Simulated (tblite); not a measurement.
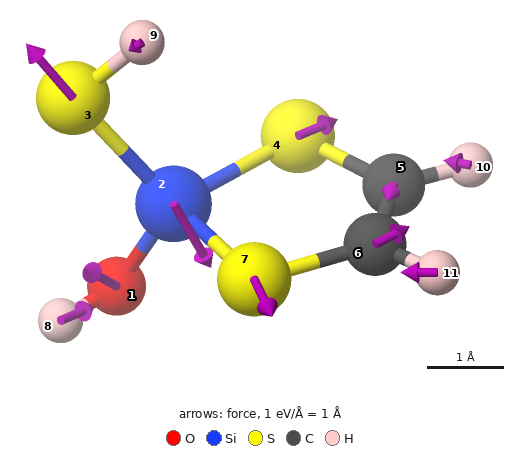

Starting geometry of C2H4OS3Si with the computed forces as purple arrows. Style: ball-and-stick. Shown at a tilt.

Method: tblite 0.8.0, GFN2-xTB geometry optimisation, gas phase. 

Is this structure relaxed? If not, where do the atoms go?

Answer. It isn't relaxed: the largest force vector, on Si2, is 1.20 eV/Å. The final displacements have little in common with the starting forces (cosine between the two patterns 0.26). After 50 geometry steps the energy has fallen by 3.75 kcal/mol. The atom that moves furthest after the best rigid fit is H8 (0.38 Å). Largest moves by element: H 0.38 Å, S 0.23 Å, O 0.18 Å, Si 0.13 Å, C 0.09 Å. Near-neighbour distances that change, for instance: Si2–S3 2.094 → 2.151 Å, O1–Si2 1.636 → 1.612 Å, Si2–S4 2.124 → 2.145 Å, Si2–S7 2.133 → 2.154 Å. Bond angles that change, for instance: Si2–O1–H8 114.3° → 124.8°, O1–Si2–S3 112.0° → 106.4°, S7–C6–H11 117.6° → 113.7°. Among other motions, torsion angles change about O1–Si2 by about 35°. The run took 0.67 s on 1 thread of Arm Neoverse N1, on a shared host.
